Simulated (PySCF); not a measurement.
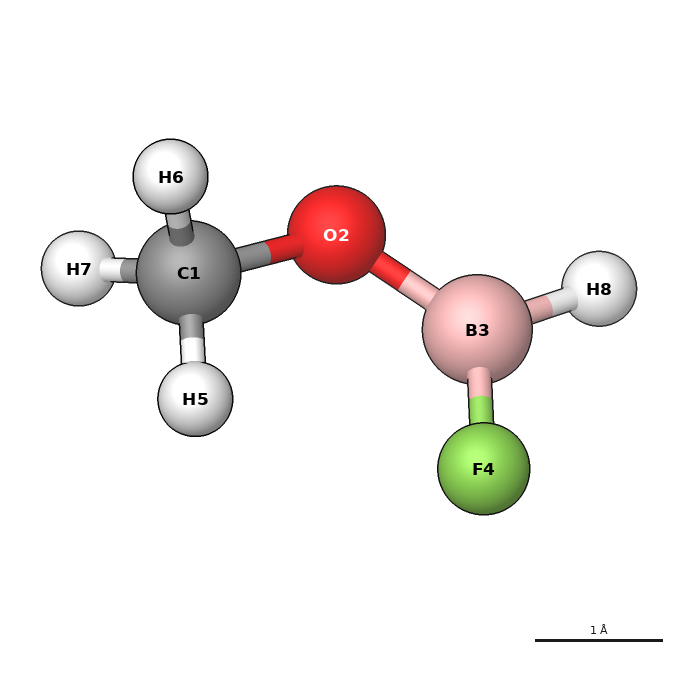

Numbered structure. The computed structure is the end point of a PBE0-D3(BJ)/def2-SVP optimisation. No frequency run is at hand to confirm it as a minimum.

Estimate the angles O2–C1–H5, O2–C1–H6, O2–C1–H7, H5–C1–H6, H5–C1–H7, H6–C1–H7, C1–O2–B3, O2–B3–F4, O2–B3–H8, F4–B3–H8.

| angle | degrees |
| --- | --- |
| O2–C1–H5 | 112.1 |
| O2–C1–H6 | 109.4 |
| O2–C1–H7 | 108.8 |
| H5–C1–H6 | 109.0 |
| H5–C1–H7 | 109.3 |
| H6–C1–H7 | 108.4 |
| C1–O2–B3 | 123.3 |
| O2–B3–F4 | 120.6 |
| O2–B3–H8 | 119.7 |
| F4–B3–H8 | 119.7 |

Timing: the PBE0-D3(BJ)/def2-SVP geometry optimisation behind this (8 atoms in its input) took 8.8 s of wall time on one thread (processor not recorded).
